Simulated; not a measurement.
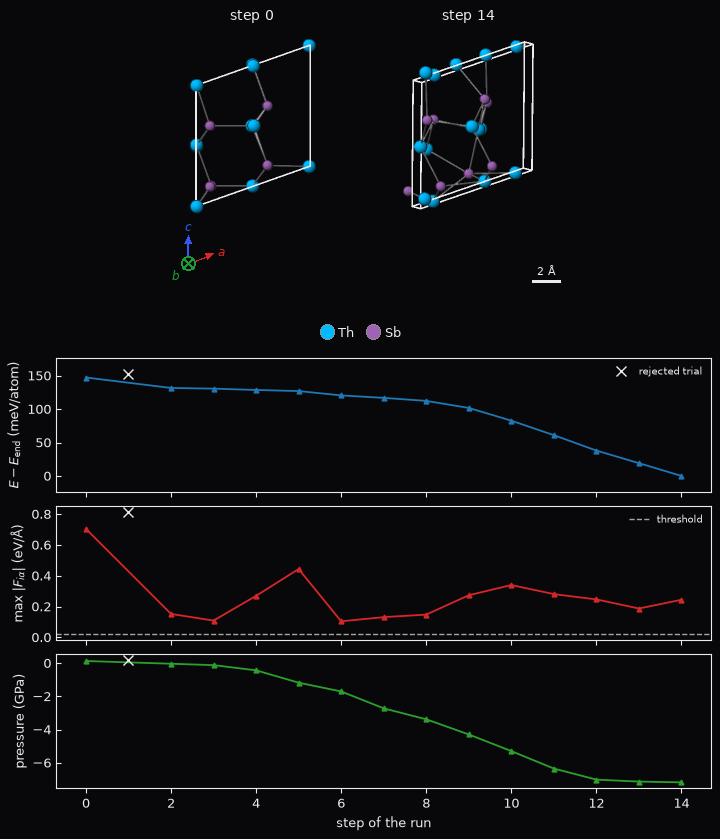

First and last geometry of a relaxation of solid ThSb (built on the zincblende type) (coarse preliminary run), with the history of the run. A ball-and-stick model of the cell of the calculation, reduced to other axes, seen along the b axis. Lengths and directions refer to the drawn axes.

Case: atoms moved at random (sigma 0.05 Å), then relaxed at fixed volume.

Method: DFT PBE, scalar-relativistic, plane waves, PAW. Settings: plane-wave cutoff 420 eV; k-point mesh 3 × 3 × 3; occupations gaussian; smearing width 0.05 eV; no spin polarisation; cell relaxed at fixed volume; force threshold 0.02 eV/Å; at most 80 steps.

### Did the run converge, and what did it change?

The run was cut off at its time limit before the relaxation converged, so the last structure is only a point on the way. The largest move relative to the cell is that of a Sb atom, 1.48 Å roughly along [−3 2 0]. By element the largest moves are Sb 1.48 Å, Th 1.30 Å. The drawn cell changes at constant volume: a 10.017 → 10.077 Å (+0.6 %), b 10.017 → 10.118 Å (+1.0 %), c 10.017 → 10.293 Å (+2.8 %), α 60.0° → 62.5°, β 60.0° → 59.6°, γ 60.0° → 53.9°. Near-neighbour distances that change, for instance: Sb–Th 5.892 → 3.326 Å, Sb–Th 5.865 → 3.328 Å, Sb–Th 5.807 → 3.280 Å, Sb–Th 5.743 → 3.264 Å. New bonds form: Sb–Th (5.74 → 3.26 Å), Sb–Th (5.81 → 3.28 Å), Sb–Th (5.85 → 3.86 Å), Sb–Th (5.86 → 3.33 Å). Among the angles between lasting bonds that change: Th–Sb–Th 108.3° → 154.5°, Sb–Th–Sb 107.1° → 150.4°, Sb–Th–Sb 104.8° → 145.9°. The space group stays P1 (No. 1). After 13 accepted moves (14 points after the start) the energy has fallen by 147 meV per atom. The largest force component goes from 0.7 to 0.24 eV/Å. Pressure: 0.13 GPa at the start and −7.18 GPa at the end. The line search rejected the trial step at point 1 of the run.

Run time: a run of the PBE fixed-volume relaxation behind this (16 atoms in its input) was stopped at its time limit after 26 min of wall time on 2 threads (processor not recorded). The program was a development build.
